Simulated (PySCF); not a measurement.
C$_{4}$H$_{6}$AlClO$_{2}$

```xyz
14

C     2.5269    0.3805    0.0796
Al    0.8784   -0.0786   -0.9317
O    -0.4781    1.1197   -0.4813
C    -1.5751    0.9310    0.0746
Cl   -2.5835    2.3271    0.3069
C    -2.0630   -0.2903    0.5324
C    -1.2591   -1.4074    0.3846
O    -0.1056   -1.3990   -0.1350
H     2.5239    1.4030    0.4739
H     2.7218   -0.2727    0.9378
H     3.4071    0.3082   -0.5641
H     0.6730   -0.2930   -2.4384
H    -3.0317   -0.3573    0.9919
H    -1.6357   -2.3715    0.7465
```

Geometry: GFN2-xTB.

All numbers below come from PBE0/pcSseg-1, SCF density, gas phase, non-relativistic (PySCF).

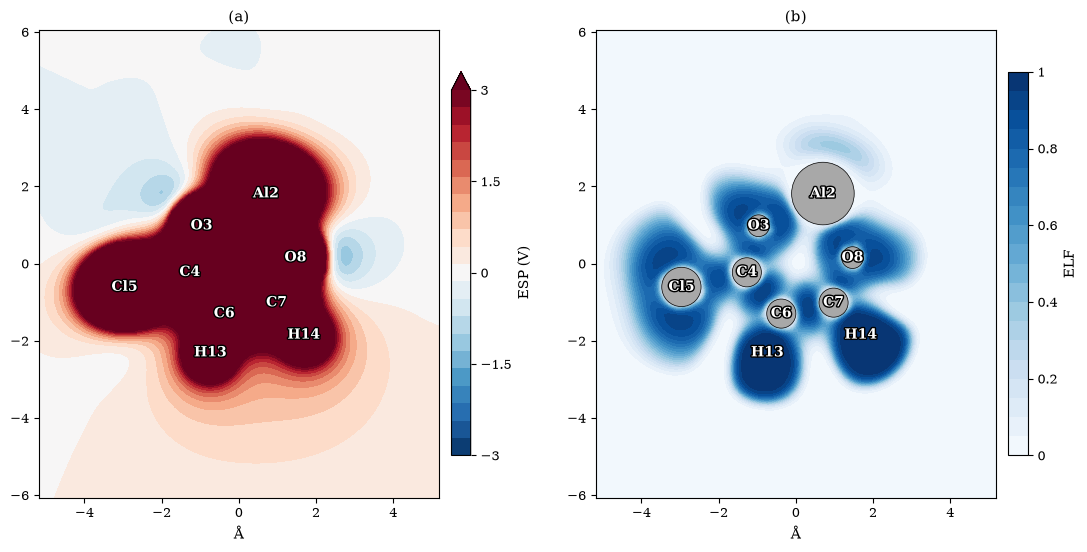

Figure 1. (a) molecular electrostatic potential; (b) electron localisation function on the plane of atoms C6, C7 and H14. Grey discs cover the atomic cores in the ELF map.

What do the fields say about this system?

Answer. The section cuts through Al, O, C, Cl and H sites.
C–O (1.24 Å): the ELF peaks at about 0.85 between the atoms: a short, strongly polar bond.
C–C (1.38 Å): the ELF peaks at about 0.95 between the atoms (localised, covalent bonding).
C–Cl (1.74 Å): the ELF peaks at about 0.90 between the atoms: localised, covalent bonding.
Al–O (1.83 Å): the ELF peaks at about 0.90 in the valence shell of O, 0.6 Å from its nucleus, and is about 0.50 at the midpoint.
C–H (1.07 Å): the ELF climbs to about 1 towards the hydrogen, as it does in any bond to H: a covalent bond by its length.
The ELF also peaks beside Cl5, O8 and O3, away from the bonds: lone-pair regions.
In this plane, outside the dense part of the molecule, the potential is most negative (−1.1 V) near O8.

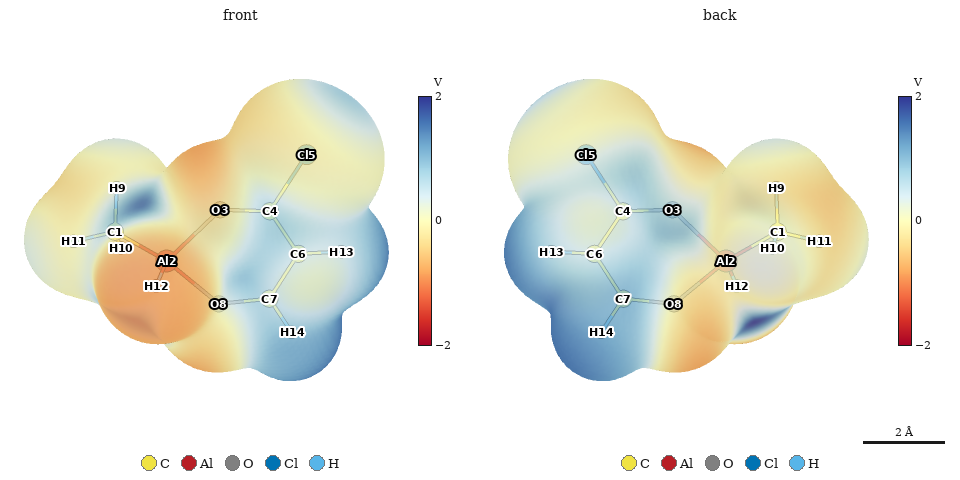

Figure 2. The electrostatic potential painted on the density surface at 0.002 e/bohr³, seen from the front and from behind; the colour scale runs from red (negative) to blue (positive).

Which sites attract a positive test charge, and which a negative one?

Answer. A positive charge is drawn to the negative regions and a negative charge to the positive ones. The most negative region (about −0.9 V) lies over H12, the most positive (about +1.6 V) over Al2, C7 and H14. Cl5 shows a σ-hole: about +0.8 V at the tip opposite its bond, against about −0.1 V on its flanks.

How polar is the molecule by this calculation?

Answer. Its dipole moment is 2.98 D.

Cost: the PBE0/pcSseg-1 NMR shielding run behind this (14 atoms in its input) took 68 s on one thread of Arm Neoverse N1, with a peak memory of 0.81 GiB. The host was shared with other jobs, which can slow a run.
